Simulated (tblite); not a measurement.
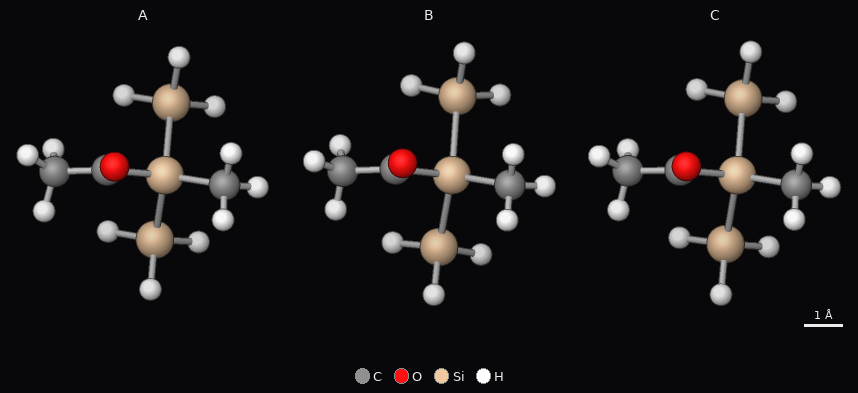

3 geometries from one relaxation of C3H12OSi3, in shuffled order. A ball-and-stick model, seen face on.

Level of theory: GFN2-xTB geometry optimisation, gas phase (tblite). 

Order the frames from highest to lowest energy.

Answer. A, C, B. They are steps 0, 20, 69, at +0.296 eV, +0.019 eV relative to the last. The largest move after the best rigid fit is that of an H atom, 0.34 Å. By element the largest moves are H 0.34 Å, Si 0.20 Å, O 0.11 Å, C 0.07 Å. Near-neighbour distances that change, for instance: C–Si 1.865 → 1.937 Å, Si–Si 2.274 → 2.336 Å, C–Si 1.864 → 1.911 Å, C–O 1.245 → 1.211 Å. Bond angles that change, for instance: Si–Si–Si 106.0° → 118.3°, C–Si–C 113.5° → 104.6°, O–C–Si 116.2° → 120.8°. The energy falls by 0.296 eV in 69 geometry steps.

Timing: the GFN2-xTB geometry optimisation behind this (19 atoms in its input) took 0.65 s of wall time on one thread of Arm Neoverse V1, with a peak memory of 0.18 GiB. The host was shared with other jobs.
